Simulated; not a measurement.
BNH5F: molecular dynamics (part 1 of 5)

- system: BNH5F
- method: RKS B3LYP-D4/6-31G*

It belongs to a series of runs on one base structure; here: dynamics from the highest image of the converged band.

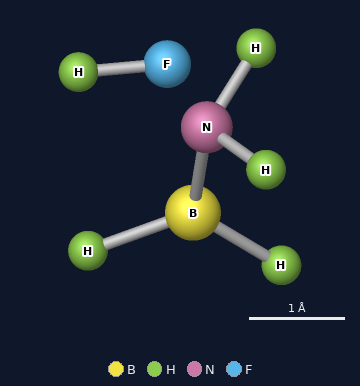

Fig. 1: The starting structure (ball-and-stick view, seen at an oblique angle). Bond lengths as drawn: B–H 1.20 to 1.21 Å, B–N 1.48 Å, F–H 0.94 Å and H–N 1.02 Å.

**Input**
```yaml
crystal:
  periodic: [false, false, false]
  atoms:
    - { symbol: B, position_ang: [0.090982, -0.198837, 0.041552] }
    - { symbol: H, position_ang: [-0.07806, -0.51343, 1.196529] }
    - { symbol: "N", position_ang: [1.477162, -0.1218, -0.473883] }
    - { symbol: H, position_ang: [1.569676, -0.782511, -1.24962] }
    - { symbol: H, position_ang: [1.613394, 0.786896, -0.921384] }
    - { symbol: H, position_ang: [-0.878805, -0.211777, -0.673223] }
    - { symbol: F, position_ang: [-0.011148, 1.846138, 0.654833] }
    - { symbol: H, position_ang: [0.244801, 1.597522, 1.525594] }
basis:
  gaussian: { orbitals: "6-31G*" }
hamiltonian:
  xc: b3lyp
  dispersion: d4
md:
  timestep: 0.5
  n_steps: 200
  ensemble: nve
  temperature: 100.0
  initial_velocities: maxwell_boltzmann
  seed: 10831
```

Machine: 1 thread of Arm Neoverse V2, 24 GiB of memory available, shared host.

Launch command:
```bash
dft run input.yaml --threads 1 --pin off --max-ram 2048MiB --backend cpu --events-out ev --progress --plain --runs-dir out
```

**Log**
```
Engine: dft, aarch64-unknown-linux-gnu
Functional definition: B3LYP
  parameter a0 = 0.2
  parameter ax = 0.72
  parameter ac = 0.81
  exchange = (1 - a0 - ax)*slater_x + ax*b88_x + a0*exact_x
  correlation = (1 - ac)*vwn_rpa_c + ac*lyp_c
631 factors; integrals over basis functions are off by at most 4.0e-4 eV
mean field evaluation 1: about -4958.2846 eV, gradient 5.5e1 eV
mean field evaluation 2: about -4953.2790 eV, gradient 7.3e1 eV
mean field evaluation 4: about -4963.9542 eV, gradient 1.4e0 eV
mean field evaluation 8: about -4963.9554 eV, gradient 9.9e-3 eV
mean field -4963.95536662 eV, -182.4219950336 hartree, gradient 6.9e-5 eV, S^2 0.000000; 0 other end points of the search recorded, 0 dependent functions left out
the calculation of the forces begins
reference -4963.95554661 eV, -182.4220016481 hartree; 13, 13 occupied and 42, 42 virtual orbitals, 631 factors
md step     0: t =     0.00 fs  T =   100.0 K  F+E_penalty+E_count = -4964.07951649 eV  E_kin = 0.077556 eV  conserved = -4964.00196049 eV  (22 SCF iters)
these checks for a lower state are left out or cut short: starts, cluster_reference, orbital_swaps, neighbouring_geometries, increment
631 factors; integrals over basis functions are off by at most 4.0e-4 eV
mean field evaluation 16: about -4963.9529 eV, gradient 2.9e-2 eV
mean field -4963.95289993 eV, -182.4219043843 hartree, gradient 2.8e-5 eV, S^2 0.000000; 0 other end points of the search recorded, 0 dependent functions left out
the calculation of the forces begins
reference -4963.95308001 eV, -182.4219110021 hartree; 13, 13 occupied and 42, 42 virtual orbitals, 631 factors
md step     1: t =     0.50 fs  T =    96.8 K  F+E_penalty+E_count = -4964.07700416 eV  E_kin = 0.075108 eV  conserved = -4964.00189620 eV  (24 SCF iters)
[... from here on the SCF iterations and repeated set-up lines of each step are left out, up to the last step ...]
md step     2: t =     1.00 fs  T =    88.6 K  F+E_penalty+E_count = -4964.07046546 eV  E_kin = 0.068710 eV  conserved = -4964.00175554 eV  (24 SCF iters)
md step     3: t =     1.50 fs  T =    78.0 K  F+E_penalty+E_count = -4964.06206479 eV  E_kin = 0.060474 eV  conserved = -4964.00159127 eV  (24 SCF iters)
md step     4: t =     2.00 fs  T =    68.2 K  F+E_penalty+E_count = -4964.05436278 eV  E_kin = 0.052907 eV  conserved = -4964.00145613 eV  (22 SCF iters)
md step     5: t =     2.50 fs  T =    62.0 K  F+E_penalty+E_count = -4964.04948124 eV  E_kin = 0.048093 eV  conserved = -4964.00138839 eV  (22 SCF iters)
md step     6: t =     3.00 fs  T =    60.7 K  F+E_penalty+E_count = -4964.04848985 eV  E_kin = 0.047086 eV  conserved = -4964.00140404 eV  (22 SCF iters)
md step     7: t =     3.50 fs  T =    64.0 K  F+E_penalty+E_count = -4964.05114672 eV  E_kin = 0.049652 eV  conserved = -4964.00149481 eV  (21 SCF iters)
md step     8: t =     4.00 fs  T =    70.1 K  F+E_penalty+E_count = -4964.05603386 eV  E_kin = 0.054404 eV  conserved = -4964.00162974 eV  (24 SCF iters)
md step     9: t =     4.50 fs  T =    76.5 K  F+E_penalty+E_count = -4964.06105438 eV  E_kin = 0.059292 eV  conserved = -4964.00176190 eV  (24 SCF iters)
md step    10: t =     5.00 fs  T =    80.4 K  F+E_penalty+E_count = -4964.06417454 eV  E_kin = 0.062333 eV  conserved = -4964.00184189 eV  (24 SCF iters)
md step    11: t =     5.50 fs  T =    80.4 K  F+E_penalty+E_count = -4964.06419333 eV  E_kin = 0.062357 eV  conserved = -4964.00183643 eV  (24 SCF iters)
md step    12: t =     6.00 fs  T =    76.7 K  F+E_penalty+E_count = -4964.06124482 eV  E_kin = 0.059498 eV  conserved = -4964.00174676 eV  (24 SCF iters)
md step    13: t =     6.50 fs  T =    71.1 K  F+E_penalty+E_count = -4964.05675804 eV  E_kin = 0.055143 eV  conserved = -4964.00161461 eV  (24 SCF iters)
md step    14: t =     7.00 fs  T =    66.1 K  F+E_penalty+E_count = -4964.05280097 eV  E_kin = 0.051296 eV  conserved = -4964.00150537 eV  (22 SCF iters)
md step    15: t =     7.50 fs  T =    64.0 K  F+E_penalty+E_count = -4964.05107573 eV  E_kin = 0.049603 eV  conserved = -4964.00147302 eV  (22 SCF iters)
md step    16: t =     8.00 fs  T =    65.2 K  F+E_penalty+E_count = -4964.05209762 eV  E_kin = 0.050569 eV  conserved = -4964.00152812 eV  (22 SCF iters)
md step    17: t =     8.50 fs  T =    68.9 K  F+E_penalty+E_count = -4964.05503091 eV  E_kin = 0.053398 eV  conserved = -4964.00163338 eV  (24 SCF iters)
md step    18: t =     9.00 fs  T =    72.9 K  F+E_penalty+E_count = -4964.05824861 eV  E_kin = 0.056519 eV  conserved = -4964.00172955 eV  (24 SCF iters)
md step    19: t =     9.50 fs  T =    75.4 K  F+E_penalty+E_count = -4964.06023530 eV  E_kin = 0.058464 eV  conserved = -4964.00177089 eV  (23 SCF iters)
md step    20: t =    10.00 fs  T =    75.5 K  F+E_penalty+E_count = -4964.06030266 eV  E_kin = 0.058557 eV  conserved = -4964.00174529 eV  (24 SCF iters)
md step    21: t =    10.50 fs  T =    73.7 K  F+E_penalty+E_count = -4964.05879859 eV  E_kin = 0.057126 eV  conserved = -4964.00167230 eV  (25 SCF iters)
md step    22: t =    11.00 fs  T =    71.2 K  F+E_penalty+E_count = -4964.05682637 eV  E_kin = 0.055240 eV  conserved = -4964.00158679 eV  (25 SCF iters)
md step    23: t =    11.50 fs  T =    69.9 K  F+E_penalty+E_count = -4964.05570885 eV  E_kin = 0.054187 eV  conserved = -4964.00152221 eV  (24 SCF iters)
md step    24: t =    12.00 fs  T =    70.9 K  F+E_penalty+E_count = -4964.05645559 eV  E_kin = 0.054955 eV  conserved = -4964.00150083 eV  (22 SCF iters)
md step    25: t =    12.50 fs  T =    74.6 K  F+E_penalty+E_count = -4964.05939932 eV  E_kin = 0.057869 eV  conserved = -4964.00153008 eV  (23 SCF iters)
md step    26: t =    13.00 fs  T =    80.5 K  F+E_penalty+E_count = -4964.06407088 eV  E_kin = 0.062469 eV  conserved = -4964.00160226 eV  (25 SCF iters)
md step    27: t =    13.50 fs  T =    87.2 K  F+E_penalty+E_count = -4964.06932357 eV  E_kin = 0.067628 eV  conserved = -4964.00169545 eV  (25 SCF iters)
md step    28: t =    14.00 fs  T =    92.7 K  F+E_penalty+E_count = -4964.07368987 eV  E_kin = 0.071913 eV  conserved = -4964.00177638 eV  (25 SCF iters)
md step    29: t =    14.50 fs  T =    95.6 K  F+E_penalty+E_count = -4964.07591433 eV  E_kin = 0.074106 eV  conserved = -4964.00180804 eV  (25 SCF iters)
md step    30: t =    15.00 fs  T =    95.1 K  F+E_penalty+E_count = -4964.07553218 eV  E_kin = 0.073769 eV  conserved = -4964.00176366 eV  (24 SCF iters)
md step    31: t =    15.50 fs  T =    92.4 K  F+E_penalty+E_count = -4964.07326955 eV  E_kin = 0.071625 eV  conserved = -4964.00164409 eV  (24 SCF iters)
md step    32: t =    16.00 fs  T =    89.6 K  F+E_penalty+E_count = -4964.07100702 eV  E_kin = 0.069519 eV  conserved = -4964.00148760 eV  (24 SCF iters)
md step    33: t =    16.50 fs  T =    90.0 K  F+E_penalty+E_count = -4964.07116976 eV  E_kin = 0.069809 eV  conserved = -4964.00136082 eV  (23 SCF iters)
md step    34: t =    17.00 fs  T =    95.9 K  F+E_penalty+E_count = -4964.07570239 eV  E_kin = 0.074375 eV  conserved = -4964.00132758 eV  (22 SCF iters)
md step    35: t =    17.50 fs  T =   107.9 K  F+E_penalty+E_count = -4964.08510443 eV  E_kin = 0.083692 eV  conserved = -4964.00141202 eV  (23 SCF iters)
md step    36: t =    18.00 fs  T =   124.4 K  F+E_penalty+E_count = -4964.09807467 eV  E_kin = 0.096493 eV  conserved = -4964.00158201 eV  (24 SCF iters)
md step    37: t =    18.50 fs  T =   142.1 K  F+E_penalty+E_count = -4964.11200599 eV  E_kin = 0.110240 eV  conserved = -4964.00176609 eV  (23 SCF iters)
md step    38: t =    19.00 fs  T =   157.5 K  F+E_penalty+E_count = -4964.12407805 eV  E_kin = 0.122187 eV  conserved = -4964.00189135 eV  (24 SCF iters)
md step    39: t =    19.50 fs  T =   168.2 K  F+E_penalty+E_count = -4964.13238277 eV  E_kin = 0.130467 eV  conserved = -4964.00191591 eV  (23 SCF iters)
md step    40: t =    20.00 fs  T =   173.7 K  F+E_penalty+E_count = -4964.13658441 eV  E_kin = 0.134744 eV  conserved = -4964.00183997 eV  (25 SCF iters)
md step    41: t =    20.50 fs  T =   175.7 K  F+E_penalty+E_count = -4964.13793139 eV  E_kin = 0.136235 eV  conserved = -4964.00169673 eV  (25 SCF iters, 3 dispersion substeps)
md step    42: t =    21.00 fs  T =   176.9 K  F+E_penalty+E_count = -4964.13874199 eV  E_kin = 0.137207 eV  conserved = -4964.00153520 eV  (25 SCF iters, 3 dispersion substeps)
md step    43: t =    21.50 fs  T =   180.8 K  F+E_penalty+E_count = -4964.14162663 eV  E_kin = 0.140223 eV  conserved = -4964.00140412 eV  (24 SCF iters, 3 dispersion substeps)
md step    44: t =    22.00 fs  T =   190.0 K  F+E_penalty+E_count = -4964.14870542 eV  E_kin = 0.147365 eV  conserved = -4964.00134015 eV  (24 SCF iters, 3 dispersion substeps)
md step    45: t =    22.50 fs  T =   205.9 K  F+E_penalty+E_count = -4964.16101659 eV  E_kin = 0.159657 eV  conserved = -4964.00136001 eV  (24 SCF iters, 3 dispersion substeps)
md step    46: t =    23.00 fs  T =   228.0 K  F+E_penalty+E_count = -4964.17824796 eV  E_kin = 0.176792 eV  conserved = -4964.00145574 eV  (23 SCF iters, 3 dispersion substeps)
md step    47: t =    23.50 fs  T =   254.4 K  F+E_penalty+E_count = -4964.19886563 eV  E_kin = 0.197271 eV  conserved = -4964.00159454 eV  (24 SCF iters, 3 dispersion substeps)
md step    48: t =    24.00 fs  T =   282.3 K  F+E_penalty+E_count = -4964.22063615 eV  E_kin = 0.218910 eV  conserved = -4964.00172570 eV  (24 SCF iters, 3 dispersion substeps)
md step    49: t =    24.50 fs  T =   309.0 K  F+E_penalty+E_count = -4964.24142394 eV  E_kin = 0.239627 eV  conserved = -4964.00179651 eV  (24 SCF iters, 3 dispersion substeps)
md step    50: t =    25.00 fs  T =   333.0 K  F+E_penalty+E_count = -4964.26001138 eV  E_kin = 0.258237 eV  conserved = -4964.00177428 eV  (24 SCF iters, 3 dispersion substeps)
md step    51: t =    25.50 fs  T =   354.5 K  F+E_penalty+E_count = -4964.27660100 eV  E_kin = 0.274935 eV  conserved = -4964.00166637 eV  (24 SCF iters, 3 dispersion substeps)
md step    52: t =    26.00 fs  T =   375.5 K  F+E_penalty+E_count = -4964.29270837 eV  E_kin = 0.291185 eV  conserved = -4964.00152368 eV  (24 SCF iters, 3 dispersion substeps)
md step    53: t =    26.50 fs  T =   398.4 K  F+E_penalty+E_count = -4964.31040561 eV  E_kin = 0.308986 eV  conserved = -4964.00141930 eV  (24 SCF iters, 3 dispersion substeps)
md step    54: t =    27.00 fs  T =   425.3 K  F+E_penalty+E_count = -4964.33124581 eV  E_kin = 0.329837 eV  conserved = -4964.00140920 eV  (24 SCF iters, 3 dispersion substeps)
md step    55: t =    27.50 fs  T =   456.4 K  F+E_penalty+E_count = -4964.35544867 eV  E_kin = 0.353949 eV  conserved = -4964.00150001 eV  (23 SCF iters, 3 dispersion substeps)
md step    56: t =    28.00 fs  T =   490.2 K  F+E_penalty+E_count = -4964.38181620 eV  E_kin = 0.380169 eV  conserved = -4964.00164686 eV  (23 SCF iters, 3 dispersion substeps)
md step    57: t =    28.50 fs  T =   524.3 K  F+E_penalty+E_count = -4964.40840426 eV  E_kin = 0.406622 eV  conserved = -4964.00178229 eV  (24 SCF iters, 3 dispersion substeps)
md step    58: t =    29.00 fs  T =   556.6 K  F+E_penalty+E_count = -4964.43352511 eV  E_kin = 0.431671 eV  conserved = -4964.00185371 eV  (24 SCF iters, 3 dispersion substeps)
md step    59: t =    29.50 fs  T =   586.3 K  F+E_penalty+E_count = -4964.45652557 eV  E_kin = 0.454680 eV  conserved = -4964.00184541 eV  (24 SCF iters, 3 dispersion substeps)
md step    60: t =    30.00 fs  T =   614.0 K  F+E_penalty+E_count = -4964.47800629 eV  E_kin = 0.476229 eV  conserved = -4964.00177733 eV  (24 SCF iters, 3 dispersion substeps)
md step    61: t =    30.50 fs  T =   641.9 K  F+E_penalty+E_count = -4964.49949048 eV  E_kin = 0.497801 eV  conserved = -4964.00168908 eV  (24 SCF iters, 3 dispersion substeps)
md step    62: t =    31.00 fs  T =   672.0 K  F+E_penalty+E_count = -4964.52277927 eV  E_kin = 0.521158 eV  conserved = -4964.00162173 eV  (23 SCF iters, 3 dispersion substeps)
md step    63: t =    31.50 fs  T =   706.2 K  F+E_penalty+E_count = -4964.54927864 eV  E_kin = 0.547674 eV  conserved = -4964.00160420 eV  (24 SCF iters, 3 dispersion substeps)
md step    64: t =    32.00 fs  T =   745.1 K  F+E_penalty+E_count = -4964.57951324 eV  E_kin = 0.577866 eV  conserved = -4964.00164704 eV  (24 SCF iters, 3 dispersion substeps)
md step    65: t =    32.50 fs  T =   788.1 K  F+E_penalty+E_count = -4964.61293768 eV  E_kin = 0.611197 eV  conserved = -4964.00174094 eV  (24 SCF iters, 3 dispersion substeps)
md step    66: t =    33.00 fs  T =   833.2 K  F+E_penalty+E_count = -4964.64807045 eV  E_kin = 0.646211 eV  conserved = -4964.00185967 eV  (24 SCF iters, 3 dispersion substeps)
md step    67: t =    33.50 fs  T =   878.0 K  F+E_penalty+E_count = -4964.68290703 eV  E_kin = 0.680941 eV  conserved = -4964.00196638 eV  (23 SCF iters, 3 dispersion substeps)
md step    68: t =    34.00 fs  T =   920.0 K  F+E_penalty+E_count = -4964.71550799 eV  E_kin = 0.713483 eV  conserved = -4964.00202485 eV  (23 SCF iters, 3 dispersion substeps)
md step    69: t =    34.50 fs  T =   957.5 K  F+E_penalty+E_count = -4964.74458531 eV  E_kin = 0.742571 eV  conserved = -4964.00201442 eV  (24 SCF iters, 3 dispersion substeps)
md step    70: t =    35.00 fs  T =   990.1 K  F+E_penalty+E_count = -4964.76985602 eV  E_kin = 0.767912 eV  conserved = -4964.00194443 eV  (23 SCF iters, 3 dispersion substeps)
md step    71: t =    35.50 fs  T =  1018.7 K  F+E_penalty+E_count = -4964.79195315 eV  E_kin = 0.790096 eV  conserved = -4964.00185753 eV  (23 SCF iters, 3 dispersion substeps)
md step    72: t =    36.00 fs  T =  1044.4 K  F+E_penalty+E_count = -4964.81184586 eV  E_kin = 0.810031 eV  conserved = -4964.00181515 eV  (24 SCF iters, 3 dispersion substeps)
md step    73: t =    36.50 fs  T =  1067.8 K  F+E_penalty+E_count = -4964.82999175 eV  E_kin = 0.828126 eV  conserved = -4964.00186528 eV  (24 SCF iters, 3 dispersion substeps)
md step    74: t =    37.00 fs  T =  1087.8 K  F+E_penalty+E_count = -4964.84568718 eV  E_kin = 0.843677 eV  conserved = -4964.00200973 eV  (21 SCF iters, 3 dispersion substeps)
md step    75: t =    37.50 fs  T =  1102.3 K  F+E_penalty+E_count = -4964.85706955 eV  E_kin = 0.854872 eV  conserved = -4964.00219757 eV  (24 SCF iters, 3 dispersion substeps)
md step    76: t =    38.00 fs  T =  1108.2 K  F+E_penalty+E_count = -4964.86185917 eV  E_kin = 0.859508 eV  conserved = -4964.00235123 eV  (24 SCF iters, 3 dispersion substeps)
md step    77: t =    38.50 fs  T =  1103.8 K  F+E_penalty+E_count = -4964.85846644 eV  E_kin = 0.856060 eV  conserved = -4964.00240608 eV  (24 SCF iters, 3 dispersion substeps)
md step    78: t =    39.00 fs  T =  1089.0 K  F+E_penalty+E_count = -4964.84688904 eV  E_kin = 0.844549 eV  conserved = -4964.00233966 eV  (24 SCF iters, 3 dispersion substeps)
md step    79: t =    39.50 fs  T =  1066.1 K  F+E_penalty+E_count = -4964.82897504 eV  E_kin = 0.826799 eV  conserved = -4964.00217622 eV  (24 SCF iters, 3 dispersion substeps)
md step    80: t =    40.00 fs  T =  1039.3 K  F+E_penalty+E_count = -4964.80798660 eV  E_kin = 0.806016 eV  conserved = -4964.00197012 eV  (22 SCF iters, 3 dispersion substeps)
md step    81: t =    40.50 fs  T =  1013.4 K  F+E_penalty+E_count = -4964.78770937 eV  E_kin = 0.785926 eV  conserved = -4964.00178298 eV  (23 SCF iters, 3 dispersion substeps)
md step    82: t =    41.00 fs  T =   992.6 K  F+E_penalty+E_count = -4964.77145453 eV  E_kin = 0.769789 eV  conserved = -4964.00166540 eV  (23 SCF iters, 3 dispersion substeps)
md step    83: t =    41.50 fs  T =   979.4 K  F+E_penalty+E_count = -4964.76124381 eV  E_kin = 0.759599 eV  conserved = -4964.00164512 eV  (24 SCF iters, 3 dispersion substeps)
md step    84: t =    42.00 fs  T =   974.3 K  F+E_penalty+E_count = -4964.75736754 eV  E_kin = 0.755646 eV  conserved = -4964.00172183 eV  (24 SCF iters, 3 dispersion substeps)
md step    85: t =    42.50 fs  T =   975.5 K  F+E_penalty+E_count = -4964.75839878 eV  E_kin = 0.756531 eV  conserved = -4964.00186789 eV  (23 SCF iters, 3 dispersion substeps)
md step    86: t =    43.00 fs  T =   979.5 K  F+E_penalty+E_count = -4964.76165697 eV  E_kin = 0.759624 eV  conserved = -4964.00203259 eV  (23 SCF iters, 3 dispersion substeps)
md step    87: t =    43.50 fs  T =   982.4 K  F+E_penalty+E_count = -4964.76404178 eV  E_kin = 0.761888 eV  conserved = -4964.00215355 eV  (23 SCF iters, 3 dispersion substeps)
md step    88: t =    44.00 fs  T =   981.1 K  F+E_penalty+E_count = -4964.76304635 eV  E_kin = 0.760869 eV  conserved = -4964.00217703 eV  (23 SCF iters, 3 dispersion substeps)
md step    89: t =    44.50 fs  T =   974.2 K  F+E_penalty+E_count = -4964.75763094 eV  E_kin = 0.755549 eV  conserved = -4964.00208174 eV  (23 SCF iters, 3 dispersion substeps)
md step    90: t =    45.00 fs  T =   962.8 K  F+E_penalty+E_count = -4964.74859185 eV  E_kin = 0.746697 eV  conserved = -4964.00189506 eV  (23 SCF iters, 3 dispersion substeps)
md step    91: t =    45.50 fs  T =   949.6 K  F+E_penalty+E_count = -4964.73818579 eV  E_kin = 0.736498 eV  conserved = -4964.00168803 eV  (22 SCF iters, 3 dispersion substeps)
md step    92: t =    46.00 fs  T =   938.1 K  F+E_penalty+E_count = -4964.72910080 eV  E_kin = 0.727559 eV  conserved = -4964.00154217 eV  (21 SCF iters, 3 dispersion substeps)
md step    93: t =    46.50 fs  T =   930.6 K  F+E_penalty+E_count = -4964.72326440 eV  E_kin = 0.721758 eV  conserved = -4964.00150616 eV  (23 SCF iters, 3 dispersion substeps)
md step    94: t =    47.00 fs  T =   927.8 K  F+E_penalty+E_count = -4964.72111935 eV  E_kin = 0.719547 eV  conserved = -4964.00157222 eV  (23 SCF iters, 3 dispersion substeps)
md step    95: t =    47.50 fs  T =   928.4 K  F+E_penalty+E_count = -4964.72171554 eV  E_kin = 0.720028 eV  conserved = -4964.00168744 eV  (23 SCF iters, 3 dispersion substeps)
md step    96: t =    48.00 fs  T =   930.5 K  F+E_penalty+E_count = -4964.72346460 eV  E_kin = 0.721676 eV  conserved = -4964.00178833 eV  (24 SCF iters, 3 dispersion substeps)
md step    97: t =    48.50 fs  T =   932.5 K  F+E_penalty+E_count = -4964.72505324 eV  E_kin = 0.723219 eV  conserved = -4964.00183429 eV  (24 SCF iters, 3 dispersion substeps)
md step    98: t =    49.00 fs  T =   933.8 K  F+E_penalty+E_count = -4964.72602440 eV  E_kin = 0.724204 eV  conserved = -4964.00182089 eV  (24 SCF iters, 3 dispersion substeps)
md step    99: t =    49.50 fs  T =   934.9 K  F+E_penalty+E_count = -4964.72682221 eV  E_kin = 0.725050 eV  conserved = -4964.00177221 eV  (22 SCF iters, 3 dispersion substeps)
md step   100: t =    50.00 fs  T =   937.0 K  F+E_penalty+E_count = -4964.72840436 eV  E_kin = 0.726681 eV  conserved = -4964.00172378 eV  (24 SCF iters, 3 dispersion substeps)
md step   101: t =    50.50 fs  T =   941.2 K  F+E_penalty+E_count = -4964.73167553 eV  E_kin = 0.729968 eV  conserved = -4964.00170726 eV  (24 SCF iters, 3 dispersion substeps)
md step   102: t =    51.00 fs  T =   948.0 K  F+E_penalty+E_count = -4964.73698745 eV  E_kin = 0.735248 eV  conserved = -4964.00173981 eV  (24 SCF iters, 3 dispersion substeps)
md step   103: t =    51.50 fs  T =   956.8 K  F+E_penalty+E_count = -4964.74387407 eV  E_kin = 0.742055 eV  conserved = -4964.00181902 eV  (23 SCF iters, 3 dispersion substeps)
md step   104: t =    52.00 fs  T =   966.0 K  F+E_penalty+E_count = -4964.75110512 eV  E_kin = 0.749183 eV  conserved = -4964.00192217 eV  (23 SCF iters, 3 dispersion substeps)
md step   105: t =    52.50 fs  T =   973.6 K  F+E_penalty+E_count = -4964.75706299 eV  E_kin = 0.755051 eV  conserved = -4964.00201157 eV  (23 SCF iters, 3 dispersion substeps)
md step   106: t =    53.00 fs  T =   977.8 K  F+E_penalty+E_count = -4964.76035428 eV  E_kin = 0.758308 eV  conserved = -4964.00204610 eV  (23 SCF iters, 3 dispersion substeps)
md step   107: t =    53.50 fs  T =   977.9 K  F+E_penalty+E_count = -4964.76045858 eV  E_kin = 0.758459 eV  conserved = -4964.00200002 eV  (23 SCF iters, 3 dispersion substeps)
md step   108: t =    54.00 fs  T =   975.1 K  F+E_penalty+E_count = -4964.75812192 eV  E_kin = 0.756241 eV  conserved = -4964.00188103 eV  (23 SCF iters, 3 dispersion substeps)
```
